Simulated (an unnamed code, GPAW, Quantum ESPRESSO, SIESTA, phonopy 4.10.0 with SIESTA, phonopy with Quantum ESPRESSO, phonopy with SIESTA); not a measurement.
# Cs3P (Pm-3m): zone-centre modes from displaced atoms, part 2 of 2

Wanted: relaxed cell and Γ modes of Cs3P (Pm-3m), from more than one program.

Quantum ESPRESSO 7.5; DFT LDA, scalar-relativistic, plane waves, JTH PAW pseudopotentials (first level; the others are named where they enter).

So far. Step 5 (Force constants by phonopy, Quantum ESPRESSO LDA (own …): The lowest optical mode at Γ lies at 3 cm⁻¹. Step 6 (Displaced cells, SIESTA LDA SZP): The largest force components lie between 0.031 and 0.033 eV/Å.

The structure was built from a prototype and need not be the compound's stable phase.

## Step 7: Force constants by phonopy, SIESTA LDA SZP

Level of this step: DFT LDA, numerical atomic orbitals (SZP), PseudoDojo norm-conserving pseudopotentials converted to PSML (phonopy 4.10.0 with SIESTA).

Input file phonons.py:

```python
import numpy as np
import phonopy

ph = phonopy.load('phonopy_disp.yaml', produce_fc=False, is_nac=False)
f = np.load('forces.npy')
ph.forces = f - f.mean(axis=1, keepdims=True)
ph.produce_force_constants()
ph.symmetrize_force_constants()
ph.run_qpoints([[0, 0, 0]])
print('THz', np.round(ph.qpoints.frequencies[0], 3))
ph.set_irreps([0, 0, 0], degeneracy_tolerance=0.05)
ph.show_irreps()
```

Run with:

```sh
python phonons.py
```

Output:

```text
THz [-0.     0.     0.     0.678  0.678  0.678  1.448  1.448  1.448  5.582
  5.582  5.582]

-------------------------------
  Irreducible representations
-------------------------------
q-point: [0. 0. 0.]
Point group: m-3m
Point group at q-point: m-3m

Original rotation matrices:

     1         2         3         4         5         6
 --------  --------  --------  --------  --------  --------
  1  0  0  -1  0  0   0 -1  0   0  1  0  -1  0  0   1  0  0
  0  1  0   0 -1  0   1  0  0  -1  0  0   0 -1  0   0  1  0
  0  0  1   0  0 -1   0  0  1   0  0 -1   0  0  1   0  0 -1

     7         8         9        10        11        12
 --------  --------  --------  --------  --------  --------
  0  1  0   0 -1  0   1  0  0  -1  0  0   0 -1  0   0  1  0
 -1  0  0   1  0  0   0 -1  0   0  1  0  -1  0  0   1  0  0
  0  0  1   0  0 -1   0  0 -1   0  0  1   0  0 -1   0  0  1

    13        14        15        16        17        18
 --------  --------  --------  --------  --------  --------
 -1  0  0   1  0  0   0  1  0   0 -1  0   0  0  1   0  0 -1
  0  1  0   0 -1  0   1  0  0  -1  0  0   1  0  0  -1  0  0
  0  0 -1   0  0  1   0  0 -1   0  0  1   0  1  0   0 -1  0

    19        20        21        22        23        24
 --------  --------  --------  --------  --------  --------
  0  0  1   0  0 -1   0  0  1   0  0 -1   0  0  1   0  0 -1
  0 -1  0   0  1  0  -1  0  0   1  0  0   0  1  0   0 -1  0
  1  0  0  -1  0  0   0 -1  0   0  1  0  -1  0  0   1  0  0

    25        26        27        28        29        30
 --------  --------  --------  --------  --------  --------
  0  0 -1   0  0  1   0  0 -1   0  0  1   0  0 -1   0  0  1
  1  0  0  -1  0  0   0 -1  0   0  1  0  -1  0  0   1  0  0
  0 -1  0   0  1  0  -1  0  0   1  0  0   0  1  0   0 -1  0

    31        32        33        34        35        36
 --------  --------  --------  --------  --------  --------
  0  0 -1   0  0  1   0  1  0   0 -1  0   1  0  0  -1  0  0
[...]
37        38        39        40        41        42
 --------  --------  --------  --------  --------  --------
[...]
43        44        45        46        47        48
 --------  --------  --------  --------  --------  --------
[...]
Transformation matrix:

 1.000  0.000  0.000
 0.000  1.000  0.000
 0.000  0.000  1.000

Rotation matrices after transformation matrix:

     E         i        C4        S4       C4^2       sgh
 --------  --------  --------  --------  --------  --------
[...]
C4        S4       C4^2       sgh       C2        sgd
 --------  --------  --------  --------  --------  --------
[...]
C4^2       sgh       C2        sgd       C3        S6
 --------  --------  --------  --------  --------  --------
[...]
C2        sgd       C3        S6        C4        S4
 --------  --------  --------  --------  --------  --------
[...]
C3        S6        C2        sgd       C3        S6
 --------  --------  --------  --------  --------  --------
[...]
C4        S4        C3        S6        C4        S4
 --------  --------  --------  --------  --------  --------
[...]
0  1  0   0 -1  0   0  0  1   0  0 -1   0  0  1   0  0 -1
  1  0  0  -1  0  0   1  0  0  -1  0  0   0 -1  0   0  1  0

    C3        S6        C2        sgd       C3        S6
 --------  --------  --------  --------  --------  --------
  0 -1  0   0  1  0  -1  0  0   1  0  0   0 -1  0   0  1  0
  0  0  1   0  0 -1   0  0  1   0  0 -1   0  0 -1   0  0  1
 -1  0  0   1  0  0   0  1  0   0 -1  0   1  0  0  -1  0  0

    C2        sgd       C3        S6        C4        S4
 --------  --------  --------  --------  --------  --------
 -1  0  0   1  0  0   0  1  0   0 -1  0   1  0  0  -1  0  0
  0  0 -1   0  0  1   0  0 -1   0  0  1   0  0 -1   0  0  1
  0 -1  0   0  1  0  -1  0  0   1  0  0   0  1  0   0 -1  0

Character table:

  1 (  -0.000): T1u
    ( 3,   0.0) ( 3, 180.0) ( 1,   0.0) ( 1, 180.0) ( 1, 180.0) ( 1,   0.0)
    ( 1,   0.0) ( 1, 180.0) ( 1, 180.0) ( 1,   0.0) ( 1, 180.0) ( 1,   0.0)
    ( 1, 180.0) ( 1,   0.0) ( 1, 180.0) ( 1,   0.0) ( 0,   0.0) ( 0,   0.0)
    ( 1, 180.0) ( 1,   0.0) ( 0,   0.0) ( 0,   0.0) ( 1,   0.0) ( 1, 180.0)
    ( 0,   0.0) ( 0,   0.0) ( 1, 180.0) ( 1,   0.0) ( 0,   0.0) ( 0,   0.0)
    ( 1,   0.0) ( 1, 180.0) ( 0,   0.0) ( 0,   0.0) ( 1,   0.0) ( 1, 180.0)
    ( 0,   0.0) ( 0,   0.0) ( 1, 180.0) ( 1,   0.0) ( 0,   0.0) ( 0,   0.0)
    ( 1, 180.0) ( 1,   0.0) ( 0,   0.0) ( 0,   0.0) ( 1,   0.0) ( 1, 180.0)

  4 (   0.678): T2u
    ( 3,   0.0) ( 3, 180.0) ( 1, 180.0) ( 1,   0.0) ( 1, 180.0) ( 1,   0.0)
    ( 1, 180.0) ( 1,   0.0) ( 1, 180.0) ( 1,   0.0) ( 1,   0.0) ( 1, 180.0)
    ( 1, 180.0) ( 1,   0.0) ( 1,   0.0) ( 1, 180.0) ( 0,   0.0) ( 0,   0.0)
    ( 1,   0.0) ( 1, 180.0) ( 0,   0.0) ( 0,   0.0) ( 1, 180.0) ( 1,   0.0)
    ( 0,   0.0) ( 0,   0.0) ( 1,   0.0) ( 1, 180.0) ( 0,   0.0) ( 0,   0.0)
    ( 1, 180.0) ( 1,   0.0) ( 0,   0.0) ( 0,   0.0) ( 1, 180.0) ( 1,   0.0)
    ( 0,   0.0) ( 0,   0.0) ( 1,   0.0) ( 1, 180.0) ( 0,   0.0) ( 0,   0.0)
    ( 1,   0.0) ( 1, 180.0) ( 0,   0.0) ( 0,   0.0) ( 1, 180.0) ( 1,   0.0)

  7 (   1.448): T1u
[...]
10 (   5.582): T1u
    ( 3,   0.0) ( 3, 180.0) ( 1,   0.0) ( 1, 180.0) ( 1, 180.0) ( 1,   0.0)
    ( 1,   0.0) ( 1, 180.0) ( 1, 180.0) ( 1,   0.0) ( 1, 180.0) ( 1,   0.0)
    ( 1, 180.0) ( 1,   0.0) ( 1, 180.0) ( 1,   0.0) ( 0,   0.0) ( 0,   0.0)
    ( 1, 180.0) ( 1,   0.0) ( 0,   0.0) ( 0,   0.0) ( 1,   0.0) ( 1, 180.0)
    ( 0,   0.0) ( 0,   0.0) ( 1, 180.0) ( 1,   0.0) ( 0,   0.0) ( 0,   0.0)
    ( 1,   0.0) ( 1, 180.0) ( 0,   0.0) ( 0,   0.0) ( 1,   0.0) ( 1, 180.0)
    ( 0,   0.0) ( 0,   0.0) ( 1, 180.0) ( 1,   0.0) ( 0,   0.0) ( 0,   0.0)
    ( 1, 180.0) ( 1,   0.0) ( 0,   0.0) ( 0,   0.0) ( 1,   0.0) ( 1, 180.0)
```

Numbers from this step:

```
highest optical zone-centre mode (no LO-TO term) : 186.2 cm⁻¹
lowest optical zone-centre mode                  : 22.6 cm⁻¹
```

No LO-TO term; unit eigenvectors of the mass-weighted matrix. The modes at Γ (shares of kinetic energy by element, %):

```csv
mode,frequency (cm⁻¹),symmetry,P %,Cs %
1,0.0,T1u,7,93
2,0.0,T1u,7,93
3,0.0,T1u,7,93
4,22.6,T2u,0,100
5,22.6,T2u,0,100
6,22.6,T2u,0,100
7,48.3,T1u,15,85
8,48.3,T1u,15,85
9,48.3,T1u,15,85
10,186.2,T1u,77,23
11,186.2,T1u,77,23
12,186.2,T1u,77,23
```

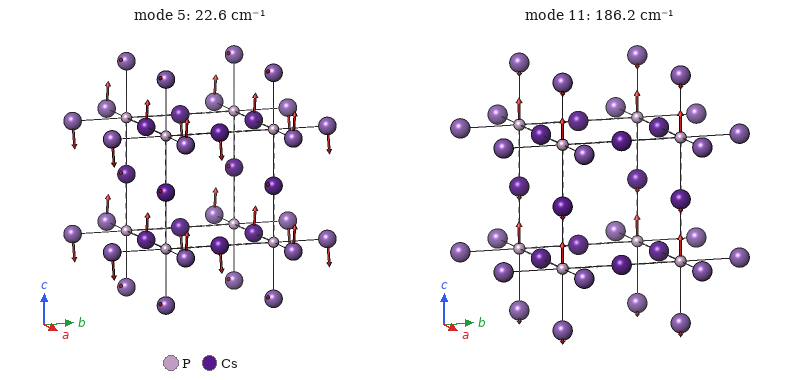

Displacement patterns of modes 5 and 11 at Γ; arrows are exaggerated. Some periodic images of atoms are drawn too.

The highest optical mode goes from 134 cm⁻¹ in the first level to 186 cm⁻¹ in the same cell.

## Step 8: The two compared: Quantum ESPRESSO LDA JTH PAW 40 (own cell) and SIESTA LDA SZP

Both runs label their modes, so like is set beside like.

Worked out from the results:

```
root-mean-square difference : 34.8 cm⁻¹
largest difference          : 52.4 cm⁻¹
```

Optical modes, paired by symmetry label. Frequencies side by side, by row:

```csv
q (reciprocal lattice),mode,Quantum ESPRESSO LDA JTH PAW 40 (own cell) (cm⁻¹),SIESTA LDA SZP (cm⁻¹)
0 0 0,4,2.59,22.6
0 0 0,5,2.59,22.6
0 0 0,6,2.59,22.6
0 0 0,7,26.23,48.29
0 0 0,8,26.23,48.29
0 0 0,9,26.23,48.29
0 0 0,10,133.8,186.2
0 0 0,11,133.8,186.2
0 0 0,12,133.8,186.2
```

The largest difference on the solved modes is 52.4 cm⁻¹, 39 % of the first level's highest frequency, on a mode that goes from 134 to 186 cm⁻¹. With one functional a miss of this size is no scatter between programs: it points to the atomic-orbital basis or the pseudopotentials of the second run.

## Step 9: Forces on displaced atoms, GPAW LDA dzp

Atomic orbitals (dzp) on a grid make a smaller and less complete basis than plane waves.

This step: DFT LDA, scalar-relativistic, numerical atomic orbitals (dzp), GPAW PAW setups (GPAW 26.7.0).

Input file forces.py:

```python
import os
import numpy as np
from ase.io import read, write
from gpaw import GPAW, FermiDirac
from glob import glob
from ase.parallel import parprint, world

def calculator(label):
    return GPAW(mode='lcao', basis='dzp', h=0.14, xc='LDA', kpts={'size': (6, 6, 6), 'gamma': True},
                occupations=FermiDirac(0.1), convergence={'density': 1e-7}, maxiter=200, txt=label + '.txt')

forces = []
for name in sorted(glob('POSCAR-*')):
    atoms = read(name, format='vasp')
    atoms.calc = calculator(name.replace('POSCAR', 'disp'))
    forces.append(atoms.get_forces())
    parprint(name, 'energy', round(atoms.get_potential_energy(), 6), 'eV  largest force', round(float(abs(forces[-1]).max()), 5), 'eV/A', flush=True)
if world.rank == 0:
    np.save('forces.npy', np.array(forces))
```

Input file POSCAR:

```
P  Cs
 1.0000000000000000
     6.8066578000000018    0.0000000000000000    0.0000000000000000
     0.0000000000000000    6.8066578000000018    0.0000000000000000
     0.0000000000000000    0.0000000000000000    6.8066578000000018
 P   Cs 
   1   3
Direct
  0.0000000000000000  0.0000000000000000  0.0000000000000000
  0.5000000000000000  0.0000000000000000  0.0000000000000000
  0.0000000000000000  0.5000000000000000  0.0000000000000000
  0.0000000000000000  0.0000000000000000  0.5000000000000000
```

Input file displace.py:

```python
import phonopy
from phonopy.interface.calculator import read_crystal_structure, write_supercells_with_displacements

cell, info = read_crystal_structure('POSCAR', interface_mode='vasp')
ph = phonopy.Phonopy(cell, supercell_matrix=[1, 1, 1], primitive_matrix='P')
ph.generate_displacements(distance=0.01)
write_supercells_with_displacements('vasp', ph.supercell, ph.supercells_with_displacements)
ph.save('phonopy_disp.yaml')
print(len(ph.supercells_with_displacements), 'displaced supercells of', len(ph.supercell), 'atoms')
```

Run with:

```sh
python displace.py
mpirun -n 4 gpaw python forces.py
```

Output:

```text
POSCAR-001 energy -8.818622 eV  largest force 0.01938 eV/A
```

The run was cut off at its time limit.

The time allotted to this level ran out, so this level gives no phonons.

## Step 10: All levels side by side

Results are set side by side.

Optical modes at the zone centre, no LO-TO term. Levels:

```csv
level,volume (Å³/atom),highest (cm⁻¹),median (cm⁻¹),lowest optical (cm⁻¹),imaginary modes
Quantum ESPRESSO LDA JTH PAW 40 (own cell),78.84,133.8,26.2,2.6,0
SIESTA LDA SZP,78.84,186.2,48.3,22.6,0
```

The highest mode spans 133.8 to 186.2 cm⁻¹ over the rows.

## Step 11: Summary of results

```yaml
space_group_after_relaxation: Pm-3m
highest_and_lowest_optical_mode_quantum_espresso_lda_jth_paw_40_own_cell: 134 and 3 cm⁻¹
highest_and_lowest_optical_mode_siesta_lda_szp: 186 and 23 cm⁻¹
highest_optical_zone_centre_mode_no_lo_to_term_first_level: 133.8 cm⁻¹
```

With Quantum ESPRESSO LDA the optical modes of Cs3P at the zone centre run from 3 to 134 cm⁻¹, so one mode is marginal. In the first level's cell, SIESTA LDA SZP misses Quantum ESPRESSO LDA JTH PAW 40 by 26 % of its highest frequency (root mean square). The levels ran on unlike k meshes (6×6×6 and 8×8×8), which enters the differences in a metal. No phonons were obtained from GPAW LDA dzp. No row of the table has an imaginary mode at the zone centre; other wavevectors were not solved. These are harmonic frequencies at zero temperature: anharmonic shifts and linewidths and thermal expansion are left out. Spin-orbit coupling is left out, which can matter for the heavy elements here. The functional closes or nearly closes the gap here, so the crystal was run with smearing as for a metal, whatever it is in nature. The unnamed code's run uses PAW files made for PBE under another functional. The structure is a hypothetical one, built on a prototype. The electrons are smeared by 0.1 eV in the forces, which acts like an electron temperature; in a metal or semimetal, modes can move by several per cent with it and with the k mesh.

[Host names and launcher messages were left out of these logs when they were recorded.]

[Logs are printed without paths, hosts, clocks, repeated set-up lines and the standing remarks that a program may print on its own settings, such as how far it seeks lower states.]

[Hosts, paths, dates, database ids (printed as entryN), source tags and the programs' standing remarks are cut or masked in the printed files.]
